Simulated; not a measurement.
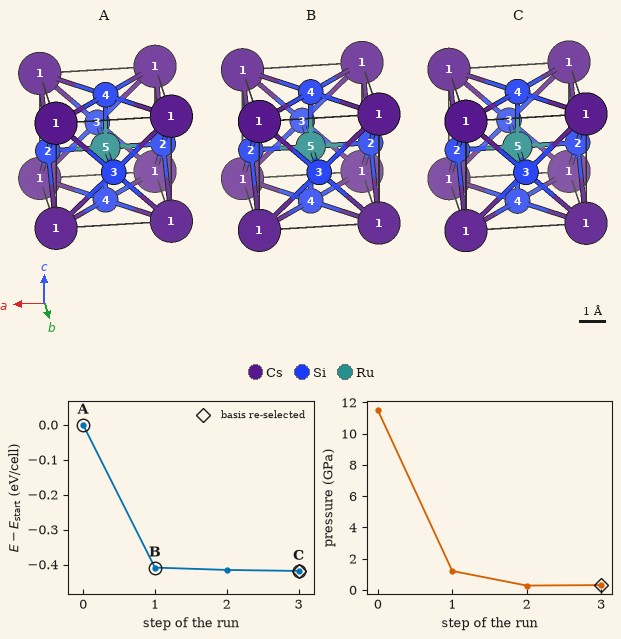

Frames of a relaxation of solid CsSi₃Ru (built on the cubic perovskite type) (coarse preliminary run), marked on the history of the run. Style: ball-and-stick. Shown: the cell of the calculation, from a free direction.

Case: cubic perovskite type (Pm-3m, No. 221).

Method: DFT PBE, scalar-relativistic, plane waves, PAW.

Input
```yaml
crystal:
  lattice:
    - [4.6061432009, 0.0, 0.0]
    - [0.0, 4.6061432009, 0.0]
    - [0.0, 0.0, 4.6061432009]
  atoms:
    - { symbol: Cs, position: [0.0, 0.0, 0.0] }
    - { symbol: Si, position: [0.0, 0.5, 0.5] }
    - { symbol: Si, position: [0.5, 0.0, 0.5] }
    - { symbol: Si, position: [0.5, 0.5, 0.0] }
    - { symbol: Ru, position: [0.5, 0.5, 0.5] }
basis:
  ecutwfc: 420
kpoints:
  mp_grid: { grid: [4, 4, 4] }
hamiltonian:
  xc: pbe
scf:
  occupations: { method: gaussian, width: 0.1 }
  lower_state_search: "off"
output:
  forces: true
  stress: true
  eigenvalues: true
relax:
  adjacent_minimum: "off"
  f_tol: 0.04
  max_steps: 70
  cell: { stress_tol: 0.4 }
```

Run as
```bash
dft run input.yaml --threads 1 --pin off --max-ram 2560MiB --backend cpu --events-out ev --progress --plain --runs-dir out
```

Describe the path.

Answer. No atom moves by more than 0.005 Å relative to the cell. Cell: a = b = c 4.606 → 4.798 Å (+4.2 %). Volume +13.0 %. Some distances before and after: Cs1–Si2 3.257 → 3.392 Å, Si2–Ru5 2.303 → 2.399 Å. The space group stays Pm-3m (No. 221). After 2 accepted moves (3 points after the start) the energy has fallen by 0.418 eV per cell of the calculation. All forces vanish by symmetry, so only the cell relaxes. The pressure goes from 11.51 to 0.31 GPa. At 1 point the geometry stayed and the basis and grid were re-selected for the new cell (energy shift of 2.9 meV per cell of the calculation at most each time). Energy changes below include the shifts from bases selected anew. From step 0 to 1: volume +11.5 %, energy −0.409 eV per cell of the calculation. From step 1 to 3: volume +1.4 %, energy −9.6 meV per cell of the calculation.

| step | E − E(0), meV/atom | pressure, GPa | volume, Å³/atom | note |
| --- | --- | --- | --- | --- |
| 0 | 0.00 | 11.51 | 19.545 |  |
| 1 | -81.75 | 1.22 | 21.786 |  |
| 2 | -83.10 | 0.28 | 22.086 |  |
| 3 | -83.67 | 0.31 | 22.086 | same geometry, new basis |

Timing: the PBE cell relaxation behind this (5 atoms in its input) took 9.1 s (wall time) on one thread of Arm Neoverse V1, with a peak memory of 0.38 GiB. The host was shared with other jobs. The program was a development build.
